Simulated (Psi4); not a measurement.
# C3H6O2 (SMILES CCOC=O): B2PLYP/6-31G(d) (density fitting for correlation, spherical functions)

Aim: the energy change on altering one bond length of C3H6O2 at B2PLYP/6-31G* (density fitting for correlation, spherical functions), from 2 runs. Input form: a Python script.

The results are computed with Psi4 1.11.

2 further runs of the same task are left out: 2 set aside as unsound or not needed.

## 1. The molecule

C3H6O2 has 11 atoms, charge 0, and is taken as a singlet. As SMILES, `CCOC=O`. The coordinates come from a PBE0-D4/def2-TZVP relaxation. This is one conformer, not always the lowest.

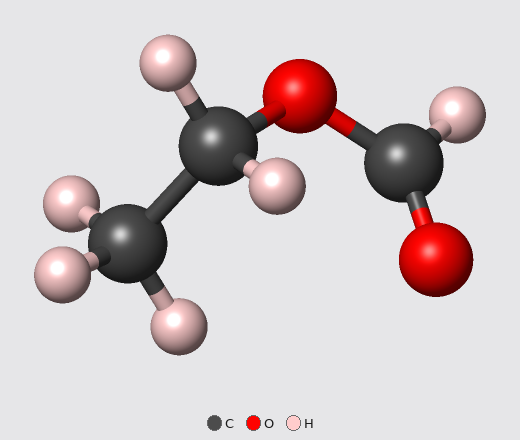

The structure, seen from a chosen angle (carbon dark grey, oxygen red, hydrogen pink).

## 2. The energy at B2PLYP/6-31G(d) (density fitting for correlation, spherical functions)

The input, c3h6o2.xyz:

```xyz
11
C3H6O2
C     -0.299500    -0.524900     1.232400
C      0.160800     0.664100     0.426200
O     -0.490700     0.711500    -0.855000
C      0.057300    -0.014800    -1.824100
O      1.038300    -0.694200    -1.733000
H      0.156600    -0.494600     2.224600
H     -0.004700    -1.457900     0.750600
H     -1.384300    -0.515300     1.354300
H      1.240500     0.642300     0.270000
H     -0.114700     1.603600     0.905800
H     -0.534200     0.107100    -2.743600
```

The input, run.py:

```python
import psi4

psi4.set_memory(1600000000)
psi4.set_num_threads(1)
psi4.set_output_file('run.log', False)

with open('c3h6o2.xyz') as f:
    atoms = ''.join(f.readlines()[2:])
m = psi4.geometry('0 1\n' + atoms + 'symmetry c1')

options = {'basis': '6-31G*', 'reference': 'rks', 'puream': True, 'e_convergence': 1e-09, 'd_convergence': 1e-08, 'scf_type': 'pk', 'dft_radial_points': 99, 'dft_spherical_points': 590, 'num_frozen_docc': 5}
psi4.set_options(options)

E, wfn = psi4.energy('b2plyp', return_wfn=True)
print(f'b2plyp energy: {E:.10f} Eh')
```

The run is started by

```console
$ python run.py
```

run.log:

```text
[...]
  Running in c1 symmetry.
[...]
  Nuclear repulsion =  181.403757946155991
[...]
  Multiplicity = 1
[...]
  Nalpha       = 20
  Nbeta        = 20
[...]
    Number of basis functions: 82
[...]
   @RKS iter   1:  -267.67976579988027   -5.75151e-01   7.66257e-03 ADIIS/DIIS
[...]
   @RKS iter  12:  -267.85415647451475   -8.64020e-12   8.99440e-09 DIIS
[...]
    Orbital Energies [Eh]
    ---------------------
    Doubly Occupied:
       1A    -19.786019     2A    -19.733435     3A    -10.760411
       4A    -10.679699     5A    -10.614158     6A     -1.259665
       7A     -1.167762     8A     -0.891124     9A     -0.771007
      10A     -0.667928    11A     -0.620257    12A     -0.564157
      13A     -0.540254    14A     -0.520409    15A     -0.477104
      16A     -0.451574    17A     -0.442326    18A     -0.409901
      19A     -0.367775    20A     -0.352891
[...]
  @RKS Final Energy:  -267.85415647451475
   => Energetics <=
    Nuclear Repulsion Energy =            181.4037579461559915
    One-Electron Energy =                -724.0555862575621404
    Two-Electron Energy =                 291.9055089005179298
    DFT Exchange-Correlation Energy =     -17.1078370636265511
    Empirical Dispersion Energy =           0.0000000000000000
    VV10 Nonlocal Energy =                  0.0000000000000000
    Total Energy =                       -267.8541564745147525
[...]
 Multipole Moments:
 ------------------------------------------------------------------------------------
     Multipole            Electronic (a.u.)      Nuclear  (a.u.)        Total (a.u.)
 ------------------------------------------------------------------------------------
 L = 1.  Multiply by 2.5417464519 to convert [e a0] to [Debye]
 Dipole X            :          0.7008484           -1.1411861           -0.4403377
 Dipole Y            :          0.6262340           -0.2333987            0.3928353
 Dipole Z            :         -5.2110748            5.6661711            0.4550963
 Magnitude           :                                                    0.7452043
[...]
```

The script printed:

```text
b2plyp energy: -268.0968956873 Eh
```

Wall time 23 s (1 thread of AMD EPYC 7R13 (Zen 3), shared host); peak memory 0.95 GiB.

## 3. The distorted shape at the same level

The input, calc.py:

```python
import psi4

psi4.set_memory('1600 MB')
psi4.set_num_threads(1)
psi4.core.set_output_file('psi4.out', False)

mol = psi4.geometry("""
0 1
C     -0.87667796    -0.58011946     2.87835902
C     -0.00683703     1.66676490     1.35486182
O     -1.23799360     1.75633792    -1.06625529
C      0.10828131    -0.02796795    -3.44704942
O      1.96210264    -1.31184788    -3.27489537
H     -0.01477388    -0.52286076     4.75334528
H     -0.31958670    -2.34323394     1.96788898
H     -2.92665286    -0.56197809     3.10871664
H      2.03350027     1.62556887     1.05968660
H     -0.52745658     3.44216259     2.26117447
H     -1.00949170     0.20238967    -5.18465260
units bohr
symmetry c1
no_reorient
no_com
""")

psi4.set_options({
    'basis': '6-31G*',
    'reference': 'rks',
    'puream': True,
    'e_convergence': 1e-09,
    'd_convergence': 1e-08,
    'scf_type': 'pk',
    'dft_radial_points': 99,
    'dft_spherical_points': 590,
    'num_frozen_docc': 5,
})

e_tot, wfn = psi4.energy('b2plyp', return_wfn=True)
print(f'total energy {e_tot:.8f} hartree = {e_tot * 27.211386:.5f} eV')
for k, v in sorted(psi4.core.scalar_variables().items()):
    print(f'{k:45s} {v:18.10f}')
```

The run is started by

```console
$ python calc.py
```

psi4.out:

```text
[...]
  Running in c1 symmetry.
[...]
  Nuclear repulsion =  169.882802571273970
[...]
  Multiplicity = 1
[...]
  Nalpha       = 20
  Nbeta        = 20
[...]
    Number of basis functions: 82
[...]
   @RKS iter   1:  -267.58766987308411   -9.99442e-01   8.10393e-03 DIIS/ADIIS
[...]
   @RKS iter  13:  -267.79127085933033   -2.10321e-12   4.40750e-09 DIIS
[...]
    Orbital Energies [Eh]
    ---------------------
    Doubly Occupied:
       1A    -19.797798     2A    -19.751055     3A    -10.800441
       4A    -10.659655     5A    -10.600828     6A     -1.244349
       7A     -1.113416     8A     -0.852230     9A     -0.737537
      10A     -0.683566    11A     -0.584518    12A     -0.562798
      13A     -0.519282    14A     -0.501631    15A     -0.481469
      16A     -0.456220    17A     -0.427879    18A     -0.411428
      19A     -0.344254    20A     -0.335913
[...]
  @RKS Final Energy:  -267.79127085933033
   => Energetics <=
    Nuclear Repulsion Energy =            169.8828025712739702
    One-Electron Energy =                -701.3660621045854668
    Two-Electron Energy =                 280.7187143830464038
    DFT Exchange-Correlation Energy =     -17.0267257090652322
    Empirical Dispersion Energy =           0.0000000000000000
    VV10 Nonlocal Energy =                  0.0000000000000000
    Total Energy =                       -267.7912708593303250
[...]
 Multipole Moments:
 ------------------------------------------------------------------------------------
     Multipole            Electronic (a.u.)      Nuclear  (a.u.)        Total (a.u.)
 ------------------------------------------------------------------------------------
 L = 1.  Multiply by 2.5417464519 to convert [e a0] to [Debye]
 Dipole X            :          1.4528184           -1.6229912           -0.1701728
 Dipole Y            :        -11.7056870           11.7500336            0.0443466
 Dipole Z            :         21.8942669          -22.0460174           -0.1517505
 Magnitude           :                                                    0.2322792
[...]
```

Standard output:

```text
total energy -268.04578875 hartree = -7293.89742 eV
B2PLYP DOUBLE-HYBRID CORRECTION ENERGY             -0.2545178910
B2PLYP TOTAL ENERGY                              -268.0457887503
CURRENT ENERGY                                   -268.0457887503
CURRENT REFERENCE ENERGY                         -267.7912708593
DD SOLVATION ENERGY                                 0.0000000000
DFT FUNCTIONAL TOTAL ENERGY                      -267.7912708593
DFT TOTAL ENERGY                                 -268.0457887503
DFT VV10 ENERGY                                     0.0000000000
DFT XC ENERGY                                     -17.0267257091
DOUBLE-HYBRID CORRECTION ENERGY                    -0.2545178910
GRID ELECTRONS ALPHA                               20.0000002483
GRID ELECTRONS BETA                                20.0000002483
GRID ELECTRONS TOTAL                               40.0000004966
NUCLEAR REPULSION ENERGY                          169.8828025713
ONE-ELECTRON ENERGY                              -701.3660621046
PCM POLARIZATION ENERGY                             0.0000000000
PE ENERGY                                           0.0000000000
SCF ITERATION ENERGY                             -267.7912708593
SCF ITERATIONS                                     13.0000000000
SCF TOTAL ENERGY                                 -267.7912708593
TWO-ELECTRON ENERGY                               280.7187143830
XC GRID RADIAL POINTS                              99.0000000000
XC GRID SPHERICAL POINTS                          590.0000000000
XC GRID TOTAL POINTS                           602411.0000000000
```

Wall time 22 s (1 thread of AMD EPYC 7R13 (Zen 3), shared host); peak memory 0.93 GiB.

## 4. Summary of results

Level: B2PLYP/6-31G* (density fitting for correlation, spherical functions), 5 core orbitals frozen.

| quantity | value |
| --- | --- |
| first shape: total energy | -268.09690 Eh |
| first shape: HOMO energy (SCF part's orbitals) | -9.60 eV |
| first shape: LUMO energy (SCF part's orbitals) | 2.28 eV |
| first shape: HOMO–LUMO gap (SCF part's orbitals) | 11.88 eV |
| distorted shape: total energy | -268.04579 Eh |
| distorted shape: HOMO energy (SCF part's orbitals) | -9.14 eV |
| distorted shape: LUMO energy (SCF part's orbitals) | 0.80 eV |
| distorted shape: HOMO–LUMO gap (SCF part's orbitals) | 9.94 eV |
| energy change with the O3–C4 bond stretched from 1.329 to 1.728 Å | 1.391 eV |

In words: With the O3–C4 bond stretched from 1.329 to 1.728 Å the energy rises by 1.39 eV (32 kcal/mol). The first shape isn't relaxed at this level, so the change isn't measured from a minimum.
